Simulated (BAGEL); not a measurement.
# HF/STO-3G (density fitting with cc-pvqz-jkfit) run of CBrCl3 (bromotrichloromethane)

Aim: the vertical singlet–triplet gap of CBrCl3 (bromotrichloromethane) at HF/STO-3G (density fitting with cc-pvqz-jkfit), from 2 runs. 

The results are computed with BAGEL 1.2.2.

2 further runs of the same task are left out: 1 that didn't finish, 1 set aside as unsound or not needed.

**1. The structure to begin with**

CBrCl3: 5 atoms, total charge 0, spin state singlet. SMILES: `ClC(Cl)(Cl)Br`. Geometry: relaxed at PBE0-D4/def2-TZVP.

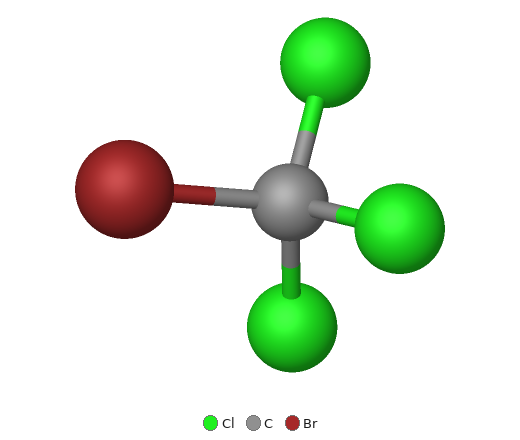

Viewed from a chosen angle; chlorine green, carbon grey, bromine red.

**2. A single-point energy at HF/STO-3G (density fitting with cc-pvqz-jkfit)**

File input.json:

```json
{ "bagel" : [

{
  "title" : "molecule",
  "basis" : "sto-3g",
  "df_basis" : "cc-pvqz-jkfit",
  "angstrom" : "true",
  "geometry" : [
    { "atom" : "Cl", "xyz" : [    0.187020,   -0.494770,    1.692190 ] },
    { "atom" : "C", "xyz" : [   -0.024570,   -0.031530,    0.008500 ] },
    { "atom" : "Cl", "xyz" : [   -1.695240,    0.443310,   -0.269970 ] },
    { "atom" : "Cl", "xyz" : [    0.388290,   -1.386010,   -1.035110 ] },
    { "atom" : "Br", "xyz" : [    1.144500,    1.469020,   -0.395610 ] }
  ]
},
{
  "title" : "hf"
},
{
  "title" : "print",
  "file" : "orbitals.molden",
  "orbitals" : "true"
}

]}
```

On the command line:

```console
$ BAGEL_NUM_THREADS=1 BAGEL input.json > input.out
```

The log of the run:

```text
* using 1 threads per process

  ===============================================================
  ===============================================================

  *** Geometry ***

  { "atom" : "Cl", "xyz" : [      0.353417,     -0.934980,      3.197776 ] },
  { "atom" : "C", "xyz" : [     -0.046431,     -0.059583,      0.016063 ] },
  { "atom" : "Cl", "xyz" : [     -3.203539,      0.837734,     -0.510169 ] },
  { "atom" : "Cl", "xyz" : [      0.733762,     -2.619179,     -1.956074 ] },
  { "atom" : "Br", "xyz" : [      2.162792,      2.776045,     -0.747595 ] },

  Number of auxiliary basis functions:      768

  Since a DF basis is specified, we compute 2- and 3-index integrals:
    o Being stored without compression. Storage requirement is 0.015 GB

  Number of basis functions:       50
  Number of electrons      :       92

    * METHOD: MOLECULE                             0.59

  *** RHF ***

  === Nuclear Repulsion ===
   621.2869001058

      * DIIS with orbital gradients will be used.

  === RHF iteration (sto-3g) ===
      0      -3945.43553976          0.01985368           0.17
      1      -3945.62921234          0.01389366           0.16
      2      -3945.76084315          0.00049113           0.16
      3      -3945.76140398          0.00011070           0.16
      4      -3945.76143581          0.00001398           0.16
      5      -3945.76143603          0.00000113           0.16
      6      -3945.76143604          0.00000026           0.16
      7      -3945.76143604          0.00000003           0.16
      8      -3945.76143604          0.00000001           0.16
    * SCF iteration converged.

    * Permanent dipole moment:
           (   -0.215510,    -0.276631,     0.074479) a.u.

    * METHOD: HF                                   1.71

    * METHOD: PRINT                                0.01

  ===============================================================
```

It took 2.4 s on 1 thread of Arm Neoverse V1, shared host; peak memory 0.13 GiB.

**3. The triplet at the same level**

File job.json:

```json
{ "bagel": [

{
  "title": "molecule",
  "basis": "sto-3g",
  "df_basis": "cc-pvqz-jkfit",
  "angstrom": true,
  "geometry": [
    { "atom": "Cl", "xyz": [    0.187020,   -0.494770,    1.692190 ] },
    { "atom": "C", "xyz": [   -0.024570,   -0.031530,    0.008500 ] },
    { "atom": "Cl", "xyz": [   -1.695240,    0.443310,   -0.269970 ] },
    { "atom": "Cl", "xyz": [    0.388290,   -1.386010,   -1.035110 ] },
    { "atom": "Br", "xyz": [    1.144500,    1.469020,   -0.395610 ] }
  ]
},
{
  "title": "uhf",
  "nopen": 2
},
{
  "title": "print",
  "file": "orbitals.molden",
  "orbitals": true
}

]}
```

On the command line:

```console
$ BAGEL_NUM_THREADS=1 BAGEL job.json > job.out
```

The log of the run:

```text
* using 1 threads per process

  ===============================================================
  ===============================================================

  *** Geometry ***

  { "atom" : "Cl", "xyz" : [      0.353417,     -0.934980,      3.197776 ] },
  { "atom" : "C", "xyz" : [     -0.046431,     -0.059583,      0.016063 ] },
  { "atom" : "Cl", "xyz" : [     -3.203539,      0.837734,     -0.510169 ] },
  { "atom" : "Cl", "xyz" : [      0.733762,     -2.619179,     -1.956074 ] },
  { "atom" : "Br", "xyz" : [      2.162792,      2.776045,     -0.747595 ] },

  Number of auxiliary basis functions:      768

  Since a DF basis is specified, we compute 2- and 3-index integrals:
    o Being stored without compression. Storage requirement is 0.015 GB

  Number of basis functions:       50
  Number of electrons      :       92

    * METHOD: MOLECULE                             0.60

  *** Open-shell HF ***

  === Nuclear Repulsion ===
   621.2869001058

      * DIIS with orbital gradients will be used.

  === UHF iteration (sto-3g) ===
      0      -3945.33691772          0.02559967           0.33
      1      -3945.48771433          0.01394016           0.32
      2      -3945.53244166          0.00620061           0.33
      3      -3945.54698562          0.00141104           0.32
      4      -3945.55697352          0.00067471           0.32
      5      -3945.55960487          0.00024581           0.32
      6      -3945.56032313          0.00005702           0.32
      7      -3945.56044275          0.00004070           0.32
      8      -3945.56048484          0.00001748           0.31
      9      -3945.56050541          0.00001399           0.32
     10      -3945.56051572          0.00000343           0.32
     11      -3945.56051604          0.00000060           0.32
     12      -3945.56051605          0.00000015           0.33
     13      -3945.56051605          0.00000010           0.32
     14      -3945.56051605          0.00000006           0.31
     15      -3945.56051605          0.00000002           0.30
     16      -3945.56051605          0.00000001           0.32
     17      -3945.56051605          0.00000001           0.31
    * SCF iteration converged.

    * S^2 (UHF) is 2.0053

    * Permanent dipole moment:
           (   -0.874157,    -1.129963,     0.317819) a.u.

    * METHOD: UHF                                  5.99

    * METHOD: PRINT                                0.01

  ===============================================================
```

Wall time 6.9 s (1 thread of Arm Neoverse V1, shared host); peak memory 0.13 GiB.

**4. Summary of results**

At HF/STO-3G (density fitting with cc-pvqz-jkfit):

```
                                        quantity           value
                           singlet: total energy  -3945.76144 Eh
                          singlet: dipole moment          0.91 D
                            singlet: HOMO energy       -10.05 eV
                            singlet: LUMO energy         5.87 eV
                          singlet: HOMO–LUMO gap        15.92 eV
                           triplet: total energy  -3945.56052 Eh
                          triplet: dipole moment          3.72 D
                                   triplet: ⟨S²⟩           2.005
vertical energy of the triplet above the singlet        5.467 eV
```

At this shape the triplet lies 5.47 eV (126 kcal/mol) above the singlet. In a minimal basis such a difference can be off by several eV, whatever the method.
